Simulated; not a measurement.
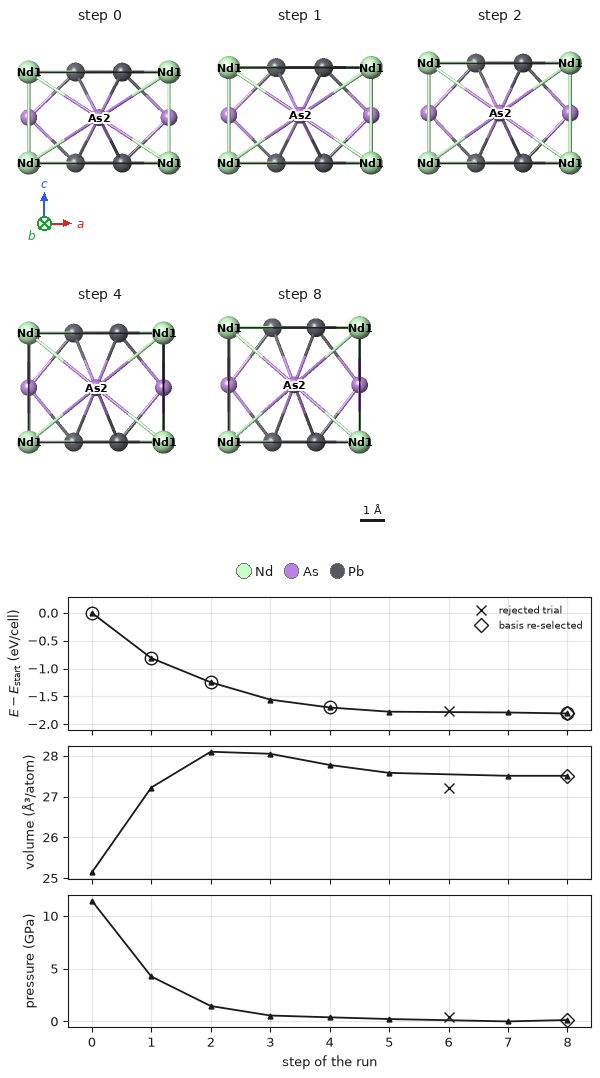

Frames of a relaxation of crystalline NdAs$_{3}$Pb$_{2}$ (a generated structure, set up in P6/mmm) (coarse preliminary run), marked on the history of the run. Style: ball-and-stick. Shown: the cell of the calculation, along the b axis.

The calculation used DFT PBE, scalar-relativistic, plane waves, PAW; 4f electrons in the core of a trivalent norm-conserving potential. Set-up: plane-wave cutoff 660 eV; k-point mesh 3 × 3 × 4; occupations gaussian; smearing width 0.1 eV; no spin polarisation; cell and atoms relaxed; force threshold 0.04 eV/Å; at most 70 steps.

What happens along the run?

The atoms keep their places relative to the cell (all moves are under 0.005 Å). The drawn cell changes as follows: a = b 6.767 → 6.314 Å (−6.7 %), c 3.804 → 4.781 Å (+25.7 %); the volume changes by +9.4 %. Some distances before and after: Nd–Nd 3.804 → 4.781 Å, As–Pb 2.726 → 3.006 Å, Nd–Pb 3.907 → 3.645 Å, As–Nd 3.881 → 3.960 Å. The space group stays P6/mmm (No. 191). Over 6 accepted moves (8 points after the start) the energy falls by 1.806 eV per cell of the calculation. All forces vanish by symmetry, so only the cell relaxes. Pressure: 11.46 GPa at the start and 0.13 GPa at the end. The line search rejected the trial step at point 6 of the run. The SCF was repeated once at an unchanged geometry on a basis and grid sized afresh for the cell, which shifted the energy by 17.7 meV per cell of the calculation at most. The run took 100 s on 1 thread of Arm Neoverse V1, on a shared host, peak memory 0.51 GiB. From step 0 to 1: volume +8.3 %, energy −0.812 eV per cell of the calculation. From step 1 to 2: volume +3.2 %, energy −0.435 eV per cell of the calculation. From step 2 to 4: volume −1.2 %, energy −0.452 eV per cell of the calculation. From step 4 to 8: volume −1.0 %, energy −0.108 eV per cell of the calculation.

| step | E − E(0), meV/atom | pressure, GPa | volume, Å³/atom | note |
| --- | --- | --- | --- | --- |
| 0 | 0.00 | 11.46 | 25.139 |  |
| 1 | -135.31 | 4.26 | 27.223 |  |
| 2 | -207.79 | 1.46 | 28.101 |  |
| 3 | -259.50 | 0.56 | 28.051 |  |
| 4 | -283.08 | 0.39 | 27.776 |  |
| 5 | -295.74 | 0.23 | 27.582 |  |
| 6 | -292.14 | 0.45 | 27.221 | rejected |
| 7 | -298.07 | 0.00 | 27.511 |  |
| 8 | -301.02 | 0.13 | 27.511 | same geometry, new basis |

Limits of the set-up: the k-point mesh is coarse for a cell with partly filled bands.
